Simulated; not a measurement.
## Abstraction of H: MgH(SH) + C2H7O2Si → MgSH + C2H8O2Si

Species: MgH(SH), singlet; C2H7O2Si `CO[Si](C)O`, doublet; MgSH `[Mg][SH]`, doublet; C2H8O2Si `CO[SiH](C)O`, singlet. A radical takes H: the energy is the difference in strength between the Mg–H bond broken and the Si–H bond made.

Shapes, held fixed at every level: PBE0-D4/def2-TZVP. Flexible molecules stand in one conformer, not always the lowest. Programs: an electronic-structure code. Electronic energies: no zero-point or thermal term.

| level | kind | ΔE (kJ/mol) | less CCSD(T)/def2-TZVPP |
| --- | --- | --- | --- |
| PBE-D4/def2-TZVPP | GGA | -108.8 | +11.9 |
| B3LYP-D4/def2-TZVPP | global hybrid | -113.4 | +7.3 |
| PBE0-D4/def2-TZVPP | global hybrid | -117.0 | +3.7 |
| wB97X-V/def2-TZVPP | range-separated hybrid | -113.1 | +7.6 |
| B2PLYP/def2-TZVPP | double hybrid | -116.6 | +4.1 |
| CCSD/def2-TZVPP | coupled cluster or CI | -121.3 | -0.6 |
| CCSD(T)/def2-TZVPP | coupled cluster or CI | -120.7 | 0.0 |

The highest level, CCSD(T)/def2-TZVPP, gives ΔE = -120.7 kJ/mol; the levels span -121.3 to -108.8. The column of differences is taken from that level and isn't an error. No measured value is set beside it here. Open shells run unrestricted. Outer-core shells of Mg are correlated in most correlated rows, in sets that cover them unevenly.

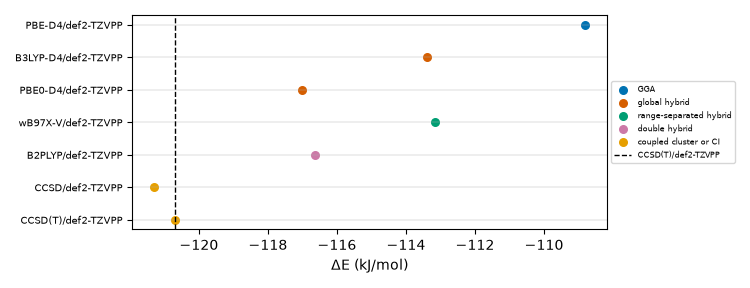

The values of the table, level by level.

Cost: 26 timed runs behind this (inputs of 3 to 13 atoms) took 0.65 to 19 s of wall time each (median 5 s), on 2 threads of AMD EPYC 7R13 (where recorded), plus one NVIDIA H100 GPU for 7 of the runs. Some hosts and some GPUs were shared, and the program was a development build.
